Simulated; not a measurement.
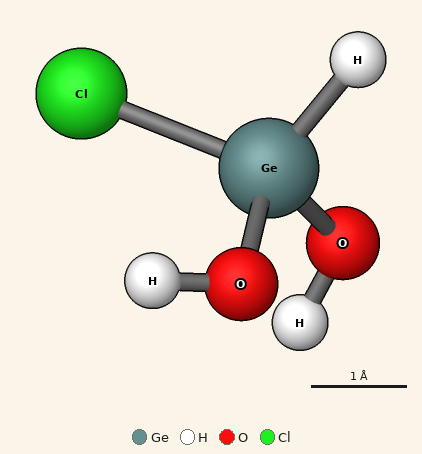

Figure 1. The starting structure (ball-and-stick view, seen at a tilt). Sticks mark near contacts. Bond lengths as drawn: Cl–Ge 2.19 Å, Ge–H 1.54 Å, Ge–O 1.78 to 1.79 Å and H–O 0.98 Å.

**Molecular dynamics of GeH3ClO2 (part 1 of 2)**

GeH3ClO2, computed with RKS PBE/def2-SVP.

It belongs to a series of runs on one base structure; here: dynamics from the start.

**Input**
```yaml
crystal:
  periodic: [false, false, false]
  atoms:
    - { symbol: Ge, position_ang: [-0.093327, -0.081615, 0.179556] }
    - { symbol: H, position_ang: [-0.037523, -0.03535, 1.715192] }
    - { symbol: O, position_ang: [1.499097, 0.062336, -0.618778] }
    - { symbol: H, position_ang: [1.71847, -0.776445, -1.068679] }
    - { symbol: O, position_ang: [-1.113614, 1.28729, -0.314372] }
    - { symbol: H, position_ang: [-1.067808, 1.426962, -1.279783] }
    - { symbol: Cl, position_ang: [-0.921495, -1.988879, -0.499135] }
basis:
  gaussian: { orbitals: def2-SVP }
hamiltonian:
  xc: pbe
md:
  timestep: 1.0
  n_steps: 100
  ensemble: nve
  temperature: 700.0
  initial_velocities: maxwell_boltzmann
  seed: 786297
```

Command:
```bash
dft run input.yaml --threads 1 --pin off --max-ram 2048MiB --backend cpu --events-out ev --progress --plain --runs-dir out
```

**What the program printed**
```
Engine: dft, aarch64-unknown-linux-gnu
Functional definition: PBE
  parameter kappa = 0.804
  parameter beta = 0.06672455060314922
  exchange = pbe_x(kappa = kappa, mu = beta*pi^2/3)
  correlation = pbe_c(beta = beta)
1006 factors; their error is unknown
mean field evaluation 1: about -73143.6640 eV, gradient 7.8e1 eV
mean field evaluation 2: about -73071.4313 eV, gradient 2.0e2 eV
mean field evaluation 4: about -73153.5989 eV, gradient 1.3e1 eV
mean field evaluation 8: about -73153.9751 eV, gradient 7.8e-2 eV
mean field evaluation 16: about -73153.9228 eV, gradient 1.3e-5 eV
mean field -73153.92277253 eV, -2688.3570763809 hartree, gradient 1.3e-5 eV, S^2 0.000000; 0 other end points of the search recorded, 0 dependent functions left out
the calculation of the forces begins
reference -73153.92280218 eV, -2688.3570774703 hartree; 34, 34 occupied and 59, 59 virtual orbitals, 1006 factors
md step     0: t =     0.00 fs  T =   700.0 K  F+E_penalty+E_count = -73153.92277253 eV  E_kin = 0.452410 eV  conserved = -73153.47036254 eV  (27 SCF iters)
these checks for a lower state are left out or cut short: starts, cluster_reference, orbital_swaps, neighbouring_geometries, increment
1006 factors; their error is unknown
mean field -73153.91013096 eV, -2688.3566118114 hartree, gradient 5.6e-5 eV, S^2 0.000000; 0 other end points of the search recorded, 0 dependent functions left out
the calculation of the forces begins
reference -73153.91016062 eV, -2688.3566129017 hartree; 34, 34 occupied and 59, 59 virtual orbitals, 1006 factors
md step     1: t =     1.00 fs  T =   681.7 K  F+E_penalty+E_count = -73153.91013096 eV  E_kin = 0.440582 eV  conserved = -73153.46954903 eV  (26 SCF iters)
[... from here on the SCF iterations and repeated set-up lines of each step are left out, up to the last step ...]
md step     2: t =     2.00 fs  T =   644.9 K  F+E_penalty+E_count = -73153.88507227 eV  E_kin = 0.416776 eV  conserved = -73153.46829608 eV  (26 SCF iters)
md step     3: t =     3.00 fs  T =   615.7 K  F+E_penalty+E_count = -73153.86629251 eV  E_kin = 0.397951 eV  conserved = -73153.46834123 eV  (26 SCF iters)
md step     4: t =     4.00 fs  T =   594.3 K  F+E_penalty+E_count = -73153.85348837 eV  E_kin = 0.384068 eV  conserved = -73153.46942004 eV  (26 SCF iters)
md step     5: t =     5.00 fs  T =   558.5 K  F+E_penalty+E_count = -73153.83081195 eV  E_kin = 0.360927 eV  conserved = -73153.46988543 eV  (26 SCF iters)
md step     6: t =     6.00 fs  T =   500.2 K  F+E_penalty+E_count = -73153.79187609 eV  E_kin = 0.323250 eV  conserved = -73153.46862641 eV  (25 SCF iters)
md step     7: t =     7.00 fs  T =   444.7 K  F+E_penalty+E_count = -73153.75476289 eV  E_kin = 0.287407 eV  conserved = -73153.46735551 eV  (26 SCF iters)
md step     8: t =     8.00 fs  T =   415.9 K  F+E_penalty+E_count = -73153.73701457 eV  E_kin = 0.268826 eV  conserved = -73153.46818850 eV  (27 SCF iters)
md step     9: t =     9.00 fs  T =   400.1 K  F+E_penalty+E_count = -73153.72776102 eV  E_kin = 0.258558 eV  conserved = -73153.46920270 eV  (27 SCF iters)
md step    10: t =    10.00 fs  T =   377.5 K  F+E_penalty+E_count = -73153.71254459 eV  E_kin = 0.243970 eV  conserved = -73153.46857413 eV  (27 SCF iters)
md step    11: t =    11.00 fs  T =   358.6 K  F+E_penalty+E_count = -73153.69933328 eV  E_kin = 0.231741 eV  conserved = -73153.46759242 eV  (27 SCF iters)
md step    12: t =    12.00 fs  T =   362.6 K  F+E_penalty+E_count = -73153.70208688 eV  E_kin = 0.234327 eV  conserved = -73153.46775979 eV  (27 SCF iters)
md step    13: t =    13.00 fs  T =   386.2 K  F+E_penalty+E_count = -73153.71846554 eV  E_kin = 0.249584 eV  conserved = -73153.46888159 eV  (27 SCF iters)
md step    14: t =    14.00 fs  T =   406.2 K  F+E_penalty+E_count = -73153.73213707 eV  E_kin = 0.262557 eV  conserved = -73153.46958014 eV  (26 SCF iters)
md step    15: t =    15.00 fs  T =   409.9 K  F+E_penalty+E_count = -73153.73367977 eV  E_kin = 0.264911 eV  conserved = -73153.46876853 eV  (26 SCF iters)
md step    16: t =    16.00 fs  T =   413.2 K  F+E_penalty+E_count = -73153.73489845 eV  E_kin = 0.267049 eV  conserved = -73153.46784917 eV  (25 SCF iters)
md step    17: t =    17.00 fs  T =   431.3 K  F+E_penalty+E_count = -73153.74767385 eV  E_kin = 0.278773 eV  conserved = -73153.46890119 eV  (26 SCF iters)
md step    18: t =    18.00 fs  T =   444.7 K  F+E_penalty+E_count = -73153.75743430 eV  E_kin = 0.287408 eV  conserved = -73153.47002605 eV  (26 SCF iters)
md step    19: t =    19.00 fs  T =   431.7 K  F+E_penalty+E_count = -73153.74831430 eV  E_kin = 0.279034 eV  conserved = -73153.46928015 eV  (26 SCF iters)
md step    20: t =    20.00 fs  T =   405.6 K  F+E_penalty+E_count = -73153.73028306 eV  E_kin = 0.262171 eV  conserved = -73153.46811245 eV  (28 SCF iters)
md step    21: t =    21.00 fs  T =   390.1 K  F+E_penalty+E_count = -73153.72031543 eV  E_kin = 0.252130 eV  conserved = -73153.46818535 eV  (27 SCF iters)
md step    22: t =    22.00 fs  T =   384.4 K  F+E_penalty+E_count = -73153.71765345 eV  E_kin = 0.248409 eV  conserved = -73153.46924468 eV  (27 SCF iters)
md step    23: t =    23.00 fs  T =   367.3 K  F+E_penalty+E_count = -73153.70706876 eV  E_kin = 0.237373 eV  conserved = -73153.46969542 eV  (26 SCF iters)
md step    24: t =    24.00 fs  T =   332.2 K  F+E_penalty+E_count = -73153.68313842 eV  E_kin = 0.214718 eV  conserved = -73153.46842026 eV  (27 SCF iters)
md step    25: t =    25.00 fs  T =   304.7 K  F+E_penalty+E_count = -73153.66437016 eV  E_kin = 0.196935 eV  conserved = -73153.46743561 eV  (26 SCF iters)
md step    26: t =    26.00 fs  T =   301.9 K  F+E_penalty+E_count = -73153.66388640 eV  E_kin = 0.195137 eV  conserved = -73153.46874989 eV  (26 SCF iters)
md step    27: t =    27.00 fs  T =   300.7 K  F+E_penalty+E_count = -73153.66401524 eV  E_kin = 0.194351 eV  conserved = -73153.46966429 eV  (26 SCF iters)
md step    28: t =    28.00 fs  T =   282.7 K  F+E_penalty+E_count = -73153.65139841 eV  E_kin = 0.182728 eV  conserved = -73153.46867044 eV  (26 SCF iters)
md step    29: t =    29.00 fs  T =   265.3 K  F+E_penalty+E_count = -73153.63920600 eV  E_kin = 0.171477 eV  conserved = -73153.46772895 eV  (26 SCF iters)
md step    30: t =    30.00 fs  T =   267.7 K  F+E_penalty+E_count = -73153.64117653 eV  E_kin = 0.173007 eV  conserved = -73153.46816996 eV  (26 SCF iters)
md step    31: t =    31.00 fs  T =   281.3 K  F+E_penalty+E_count = -73153.65110330 eV  E_kin = 0.181809 eV  conserved = -73153.46929386 eV  (26 SCF iters)
md step    32: t =    32.00 fs  T =   283.6 K  F+E_penalty+E_count = -73153.65276693 eV  E_kin = 0.183314 eV  conserved = -73153.46945283 eV  (26 SCF iters)
md step    33: t =    33.00 fs  T =   272.7 K  F+E_penalty+E_count = -73153.64441076 eV  E_kin = 0.176239 eV  conserved = -73153.46817141 eV  (26 SCF iters)
md step    34: t =    34.00 fs  T =   271.6 K  F+E_penalty+E_count = -73153.64343476 eV  E_kin = 0.175550 eV  conserved = -73153.46788430 eV  (26 SCF iters)
md step    35: t =    35.00 fs  T =   284.4 K  F+E_penalty+E_count = -73153.65320163 eV  E_kin = 0.183809 eV  conserved = -73153.46939283 eV  (25 SCF iters)
md step    36: t =    36.00 fs  T =   284.2 K  F+E_penalty+E_count = -73153.65349322 eV  E_kin = 0.183684 eV  conserved = -73153.46980892 eV  (26 SCF iters)
md step    37: t =    37.00 fs  T =   262.4 K  F+E_penalty+E_count = -73153.63824191 eV  E_kin = 0.169597 eV  conserved = -73153.46864469 eV  (26 SCF iters)
md step    38: t =    38.00 fs  T =   241.5 K  F+E_penalty+E_count = -73153.62398582 eV  E_kin = 0.156111 eV  conserved = -73153.46787464 eV  (26 SCF iters)
md step    39: t =    39.00 fs  T =   238.5 K  F+E_penalty+E_count = -73153.62250194 eV  E_kin = 0.154125 eV  conserved = -73153.46837648 eV  (25 SCF iters)
md step    40: t =    40.00 fs  T =   243.4 K  F+E_penalty+E_count = -73153.62665864 eV  E_kin = 0.157306 eV  conserved = -73153.46935242 eV  (26 SCF iters)
md step    41: t =    41.00 fs  T =   236.8 K  F+E_penalty+E_count = -73153.62236169 eV  E_kin = 0.153056 eV  conserved = -73153.46930568 eV  (26 SCF iters)
md step    42: t =    42.00 fs  T =   221.3 K  F+E_penalty+E_count = -73153.61098744 eV  E_kin = 0.143053 eV  conserved = -73153.46793455 eV  (28 SCF iters)
md step    43: t =    43.00 fs  T =   222.8 K  F+E_penalty+E_count = -73153.61160799 eV  E_kin = 0.143979 eV  conserved = -73153.46762870 eV  (26 SCF iters)
md step    44: t =    44.00 fs  T =   246.0 K  F+E_penalty+E_count = -73153.62808781 eV  E_kin = 0.159001 eV  conserved = -73153.46908689 eV  (26 SCF iters)
md step    45: t =    45.00 fs  T =   264.5 K  F+E_penalty+E_count = -73153.64052722 eV  E_kin = 0.170968 eV  conserved = -73153.46955908 eV  (26 SCF iters)
md step    46: t =    46.00 fs  T =   267.6 K  F+E_penalty+E_count = -73153.64151134 eV  E_kin = 0.172934 eV  conserved = -73153.46857692 eV  (26 SCF iters)
md step    47: t =    47.00 fs  T =   273.1 K  F+E_penalty+E_count = -73153.64447183 eV  E_kin = 0.176487 eV  conserved = -73153.46798445 eV  (26 SCF iters)
md step    48: t =    48.00 fs  T =   293.4 K  F+E_penalty+E_count = -73153.65820740 eV  E_kin = 0.189610 eV  conserved = -73153.46859780 eV  (25 SCF iters)
md step    49: t =    49.00 fs  T =   315.7 K  F+E_penalty+E_count = -73153.67372333 eV  E_kin = 0.204066 eV  conserved = -73153.46965748 eV  (26 SCF iters)
md step    50: t =    50.00 fs  T =   318.7 K  F+E_penalty+E_count = -73153.67565232 eV  E_kin = 0.205971 eV  conserved = -73153.46968145 eV  (26 SCF iters)
md step    51: t =    51.00 fs  T =   303.0 K  F+E_penalty+E_count = -73153.66421874 eV  E_kin = 0.195845 eV  conserved = -73153.46837408 eV  (26 SCF iters)
md step    52: t =    52.00 fs  T =   292.4 K  F+E_penalty+E_count = -73153.65714086 eV  E_kin = 0.188972 eV  conserved = -73153.46816894 eV  (26 SCF iters)
md step    53: t =    53.00 fs  T =   289.6 K  F+E_penalty+E_count = -73153.65673851 eV  E_kin = 0.187193 eV  conserved = -73153.46954563 eV  (26 SCF iters)
md step    54: t =    54.00 fs  T =   270.8 K  F+E_penalty+E_count = -73153.64464485 eV  E_kin = 0.175012 eV  conserved = -73153.46963329 eV  (26 SCF iters)
md step    55: t =    55.00 fs  T =   233.7 K  F+E_penalty+E_count = -73153.61935299 eV  E_kin = 0.151040 eV  conserved = -73153.46831308 eV  (27 SCF iters)
md step    56: t =    56.00 fs  T =   204.1 K  F+E_penalty+E_count = -73153.59959826 eV  E_kin = 0.131936 eV  conserved = -73153.46766233 eV  (26 SCF iters)
md step    57: t =    57.00 fs  T =   196.3 K  F+E_penalty+E_count = -73153.59524796 eV  E_kin = 0.126874 eV  conserved = -73153.46837445 eV  (26 SCF iters)
md step    58: t =    58.00 fs  T =   195.9 K  F+E_penalty+E_count = -73153.59598800 eV  E_kin = 0.126618 eV  conserved = -73153.46936963 eV  (27 SCF iters)
md step    59: t =    59.00 fs  T =   184.1 K  F+E_penalty+E_count = -73153.58793181 eV  E_kin = 0.118988 eV  conserved = -73153.46894413 eV  (27 SCF iters)
md step    60: t =    60.00 fs  T =   171.3 K  F+E_penalty+E_count = -73153.57817675 eV  E_kin = 0.110732 eV  conserved = -73153.46744441 eV  (27 SCF iters)
md step    61: t =    61.00 fs  T =   184.7 K  F+E_penalty+E_count = -73153.58718127 eV  E_kin = 0.119349 eV  conserved = -73153.46783223 eV  (27 SCF iters)
md step    62: t =    62.00 fs  T =   217.0 K  F+E_penalty+E_count = -73153.60964132 eV  E_kin = 0.140277 eV  conserved = -73153.46936418 eV  (27 SCF iters)
md step    63: t =    63.00 fs  T =   240.3 K  F+E_penalty+E_count = -73153.62438692 eV  E_kin = 0.155290 eV  conserved = -73153.46909712 eV  (26 SCF iters)
md step    64: t =    64.00 fs  T =   256.7 K  F+E_penalty+E_count = -73153.63385999 eV  E_kin = 0.165921 eV  conserved = -73153.46793895 eV  (28 SCF iters)
md step    65: t =    65.00 fs  T =   288.3 K  F+E_penalty+E_count = -73153.65422252 eV  E_kin = 0.186346 eV  conserved = -73153.46787677 eV  (26 SCF iters)
md step    66: t =    66.00 fs  T =   336.7 K  F+E_penalty+E_count = -73153.68660248 eV  E_kin = 0.217633 eV  conserved = -73153.46896910 eV  (26 SCF iters)
md step    67: t =    67.00 fs  T =   379.5 K  F+E_penalty+E_count = -73153.71507750 eV  E_kin = 0.245261 eV  conserved = -73153.46981650 eV  (26 SCF iters)
md step    68: t =    68.00 fs  T =   400.7 K  F+E_penalty+E_count = -73153.72803696 eV  E_kin = 0.258978 eV  conserved = -73153.46905852 eV  (26 SCF iters)
md step    69: t =    69.00 fs  T =   415.7 K  F+E_penalty+E_count = -73153.73661240 eV  E_kin = 0.268640 eV  conserved = -73153.46797202 eV  (25 SCF iters)
md step    70: t =    70.00 fs  T =   442.7 K  F+E_penalty+E_count = -73153.75506840 eV  E_kin = 0.286128 eV  conserved = -73153.46894013 eV  (26 SCF iters)
md step    71: t =    71.00 fs  T =   464.4 K  F+E_penalty+E_count = -73153.77021295 eV  E_kin = 0.300118 eV  conserved = -73153.47009485 eV  (26 SCF iters)
md step    72: t =    72.00 fs  T =   458.4 K  F+E_penalty+E_count = -73153.76562724 eV  E_kin = 0.296236 eV  conserved = -73153.46939132 eV  (26 SCF iters)
md step    73: t =    73.00 fs  T =   436.4 K  F+E_penalty+E_count = -73153.75033019 eV  E_kin = 0.282068 eV  conserved = -73153.46826213 eV  (26 SCF iters)
md step    74: t =    74.00 fs  T =   421.7 K  F+E_penalty+E_count = -73153.74079646 eV  E_kin = 0.272553 eV  conserved = -73153.46824383 eV  (26 SCF iters)
md step    75: t =    75.00 fs  T =   415.7 K  F+E_penalty+E_count = -73153.73781187 eV  E_kin = 0.268688 eV  conserved = -73153.46912349 eV  (26 SCF iters)
md step    76: t =    76.00 fs  T =   401.4 K  F+E_penalty+E_count = -73153.72892954 eV  E_kin = 0.259408 eV  conserved = -73153.46952198 eV  (26 SCF iters)
md step    77: t =    77.00 fs  T =   373.3 K  F+E_penalty+E_count = -73153.70962273 eV  E_kin = 0.241280 eV  conserved = -73153.46834314 eV  (27 SCF iters)
md step    78: t =    78.00 fs  T =   356.1 K  F+E_penalty+E_count = -73153.69740662 eV  E_kin = 0.230155 eV  conserved = -73153.46725136 eV  (26 SCF iters)
md step    79: t =    79.00 fs  T =   369.5 K  F+E_penalty+E_count = -73153.70711835 eV  E_kin = 0.238789 eV  conserved = -73153.46832955 eV  (26 SCF iters)
md step    80: t =    80.00 fs  T =   394.4 K  F+E_penalty+E_count = -73153.72425536 eV  E_kin = 0.254891 eV  conserved = -73153.46936462 eV  (27 SCF iters)
md step    81: t =    81.00 fs  T =   410.4 K  F+E_penalty+E_count = -73153.73390249 eV  E_kin = 0.265262 eV  conserved = -73153.46864051 eV  (27 SCF iters)
md step    82: t =    82.00 fs  T =   429.6 K  F+E_penalty+E_count = -73153.74539190 eV  E_kin = 0.277639 eV  conserved = -73153.46775321 eV  (27 SCF iters)
md step    83: t =    83.00 fs  T =   469.4 K  F+E_penalty+E_count = -73153.77150696 eV  E_kin = 0.303396 eV  conserved = -73153.46811062 eV  (27 SCF iters)
md step    84: t =    84.00 fs  T =   522.5 K  F+E_penalty+E_count = -73153.80702888 eV  E_kin = 0.337700 eV  conserved = -73153.46932881 eV  (27 SCF iters)
md step    85: t =    85.00 fs  T =   563.4 K  F+E_penalty+E_count = -73153.83400359 eV  E_kin = 0.364108 eV  conserved = -73153.46989590 eV  (26 SCF iters)
md step    86: t =    86.00 fs  T =   581.6 K  F+E_penalty+E_count = -73153.84473176 eV  E_kin = 0.375910 eV  conserved = -73153.46882157 eV  (28 SCF iters)
md step    87: t =    87.00 fs  T =   597.2 K  F+E_penalty+E_count = -73153.85403562 eV  E_kin = 0.385956 eV  conserved = -73153.46807927 eV  (25 SCF iters)
md step    88: t =    88.00 fs  T =   621.5 K  F+E_penalty+E_count = -73153.87110645 eV  E_kin = 0.401687 eV  conserved = -73153.46941925 eV  (26 SCF iters)
md step    89: t =    89.00 fs  T =   630.6 K  F+E_penalty+E_count = -73153.87775271 eV  E_kin = 0.407559 eV  conserved = -73153.47019356 eV  (26 SCF iters)
md step    90: t =    90.00 fs  T =   609.2 K  F+E_penalty+E_count = -73153.86277949 eV  E_kin = 0.393696 eV  conserved = -73153.46908304 eV  (26 SCF iters)
md step    91: t =    91.00 fs  T =   577.5 K  F+E_penalty+E_count = -73153.84130426 eV  E_kin = 0.373239 eV  conserved = -73153.46806480 eV  (26 SCF iters)
md step    92: t =    92.00 fs  T =   556.7 K  F+E_penalty+E_count = -73153.82824506 eV  E_kin = 0.359765 eV  conserved = -73153.46847989 eV  (26 SCF iters)
md step    93: t =    93.00 fs  T =   538.8 K  F+E_penalty+E_count = -73153.81782744 eV  E_kin = 0.348243 eV  conserved = -73153.46958435 eV  (26 SCF iters)
md step    94: t =    94.00 fs  T =   503.0 K  F+E_penalty+E_count = -73153.79461205 eV  E_kin = 0.325101 eV  conserved = -73153.46951111 eV  (26 SCF iters)
md step    95: t =    95.00 fs  T =   453.6 K  F+E_penalty+E_count = -73153.76104194 eV  E_kin = 0.293182 eV  conserved = -73153.46785953 eV  (27 SCF iters)
md step    96: t =    96.00 fs  T =   421.7 K  F+E_penalty+E_count = -73153.74019428 eV  E_kin = 0.272555 eV  conserved = -73153.46763943 eV  (28 SCF iters)
md step    97: t =    97.00 fs  T =   411.0 K  F+E_penalty+E_count = -73153.73489472 eV  E_kin = 0.265606 eV  conserved = -73153.46928875 eV  (27 SCF iters)
md step    98: t =    98.00 fs  T =   392.1 K  F+E_penalty+E_count = -73153.72279681 eV  E_kin = 0.253423 eV  conserved = -73153.46937420 eV  (27 SCF iters)
md step    99: t =    99.00 fs  T =   361.5 K  F+E_penalty+E_count = -73153.70163299 eV  E_kin = 0.233652 eV  conserved = -73153.46798075 eV  (27 SCF iters)
these checks for a lower state are left out or cut short: starts, cluster_reference, orbital_swaps, neighbouring_geometries, increment
1006 factors; their error is unknown
mean field -73153.69073646 eV, -2688.3485492123 hartree, gradient 6.6e-5 eV, S^2 0.000000; 0 other end points of the search recorded, 0 dependent functions left out
the calculation of the forces begins
reference -73153.69076681 eV, -2688.3485503277 hartree; 34, 34 occupied and 59, 59 virtual orbitals, 1006 factors
1006 factors; their error is unknown
mean field evaluation 608: about -73153.6907 eV, gradient 5.3e-4 eV
mean field -73153.69073646 eV, -2688.3485492123 hartree, gradient 6.6e-5 eV, S^2 0.000000; 1 other end points of the search recorded, 0 dependent functions left out
the calculation of the forces begins
reference -73153.69076681 eV, -2688.3485503277 hartree; 34, 34 occupied and 59, 59 virtual orbitals, 1006 factors
md step   100: t =   100.00 fs  T =   345.4 K  F+E_penalty+E_count = -73153.69073646 eV  E_kin = 0.223258 eV  conserved = -73153.46747821 eV  (28 SCF iters)
```

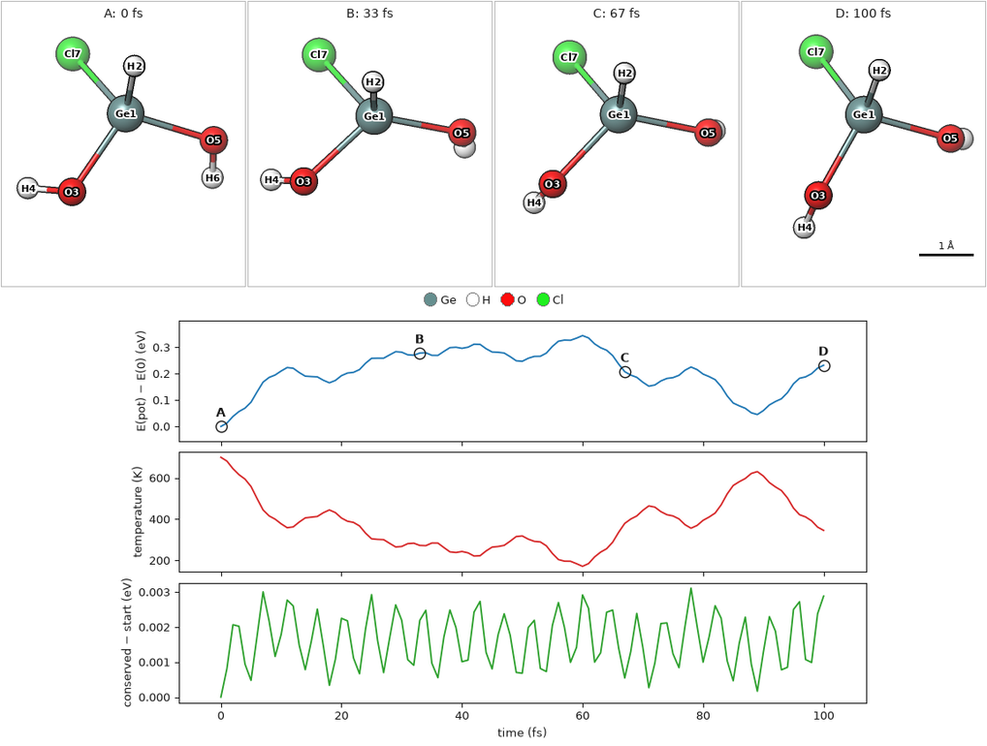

Figure 2. Frames of the molecular dynamics (ball-and-stick, seen at a tilt) above the curves, on which the letters mark them. The trajectory kept here has 101 frames over 100 fs. The temperature starts at 700 K, ranges from 171 to 700 K and averages 390 K over the second half. The potential energy ends 0.232 eV above its first value. The conserved quantity stays within 0.0031 eV. After an unweighted best fit of the last frame on the first, the root-mean-square displacement is 0.34 Å.

Time and hardware: the PBE/def2-SVP dynamics run behind this (7 atoms in its input) took 4.2 min (wall time) on one thread of Arm Neoverse V1, with a peak memory of 0.12 GiB. The host was shared, so the time is rough. The program was a development build.
